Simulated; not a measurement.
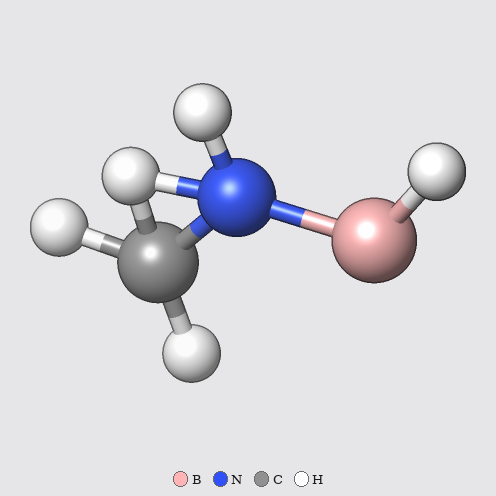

Starting geometry of the run.

Input file:

```yaml
crystal:
  periodic: [false, false, false]
  atoms:
    - {symbol: B, position_ang: [-0.925850, 0.573014, -0.663373]}
    - {symbol: N, position_ang: [0.244537, 0.357106, 0.251484]}
    - {symbol: C, position_ang: [0.750858, -0.795022, 0.488462]}
    - {symbol: H, position_ang: [1.152276, 0.108898, 0.869764]}
    - {symbol: H, position_ang: [-1.297315, 1.685845, -0.797102]}
    - {symbol: H, position_ang: [0.671725, 1.157197, 0.717217]}
    - {symbol: H, position_ang: [0.317890, -1.668834, 0.007375]}
    - {symbol: H, position_ang: [1.600364, -0.902103, 1.159414]}
basis:
  gaussian: {orbitals: def2-SVP}
total_charge: 1
hamiltonian: {xc: pbe, dispersion: d4}
relax: {f_tol: 0.03, max_steps: 250}
```

Command:

```sh
dft run in.yaml --threads 2 --pin off --events-out ev --progress --plain --max-ram 4352MiB
```

What the program printed (its end):

```
mean field -3269.72580578 eV, -120.1602070625 hartree, gradient 3.0e-5 eV, S^2 0.000000; 1 other end points of the search recorded, 0 dependent functions left out
the calculation of the forces begins
reference -3269.72583756 eV, -120.1602082305 hartree; 11, 11 occupied and 56, 56 virtual orbitals, 774 factors
Total energy: -3269.80395930 eV, -120.1630791514 hartree
Atom 0 at    -0.811210     0.930847    -0.384112 Å, force    -0.000684    -0.009459    -0.005856 eV/Å
Atom 1 at     0.190086     0.621299     0.423402 Å, force    -0.004518     0.005850    -0.001020 eV/Å
Atom 2 at     0.947735    -0.662810     0.488712 Å, force     0.003633    -0.005049     0.000250 eV/Å
Atom 3 at     2.014313    -0.453216     0.282116 Å, force    -0.000952     0.005146    -0.000922 eV/Å
Atom 4 at    -1.713982     1.198773    -1.118002 Å, force     0.006783     0.002139     0.007611 eV/Å
Atom 5 at     0.501509     1.342896     1.099904 Å, force     0.001836    -0.001478     0.001302 eV/Å
Atom 6 at     0.555716    -1.371882    -0.261435 Å, force    -0.002937    -0.001185    -0.003273 eV/Å
Atom 7 at     0.830317    -1.089807     1.502656 Å, force    -0.003161     0.004036     0.001907 eV/Å
Dipole moment:    -0.286856     0.343263    -0.098935 e Å
```

Cost: the run behind this (8 atoms in its input) needed 15 s of wall time on 2 threads of Arm Neoverse V1. The host was shared, so the time is rough. The program was a development build.
